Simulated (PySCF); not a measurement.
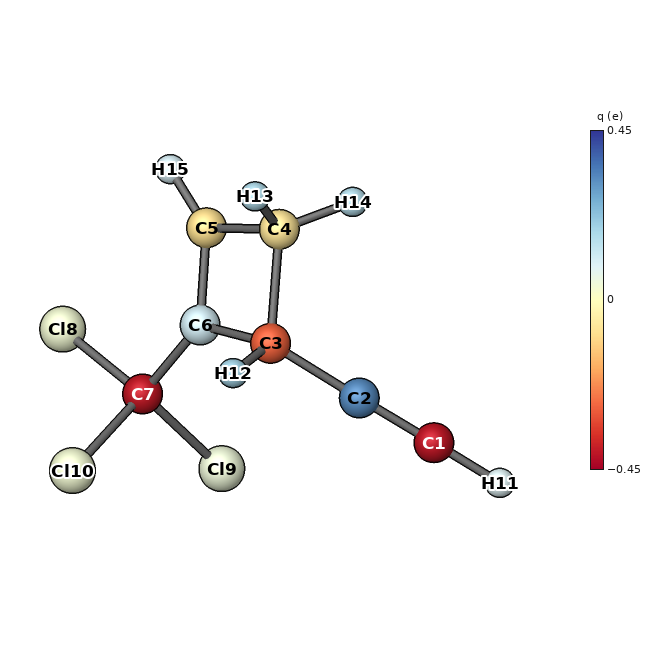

Atoms are coloured by their Mulliken charges. The computed structure is the end point of a PBE0-D3(BJ)/def2-SVP optimisation. No frequency run is at hand to confirm it as a minimum. Method: PBE0/pcSseg-1 in acetonitrile (IEF-PCM) (PySCF 2.14.0).

List the Mulliken charges.

```json
{"atom": "C1", "value (e)": "−0.40"}
{"atom": "C2", "value (e)": "0.32"}
{"atom": "C3", "value (e)": "−0.28"}
{"atom": "C4", "value (e)": "−0.07"}
{"atom": "C5", "value (e)": "−0.09"}
{"atom": "C6", "value (e)": "0.11"}
{"atom": "C7", "value (e)": "−0.40"}
{"atom": "Cl8", "value (e)": "0.03"}
{"atom": "Cl9", "value (e)": "0.04"}
{"atom": "Cl10", "value (e)": "0.03"}
{"atom": "H11", "value (e)": "0.09"}
{"atom": "H12", "value (e)": "0.19"}
{"atom": "H13", "value (e)": "0.17"}
{"atom": "H14", "value (e)": "0.16"}
{"atom": "H15", "value (e)": "0.10"}
```

Mulliken values depend strongly on the basis set and can even reverse the polarity of a bond.

Cost: the PBE0/pcSseg-1 NMR shielding run behind this (15 atoms in its input) took 57 s (wall time) on one thread (processor not recorded).
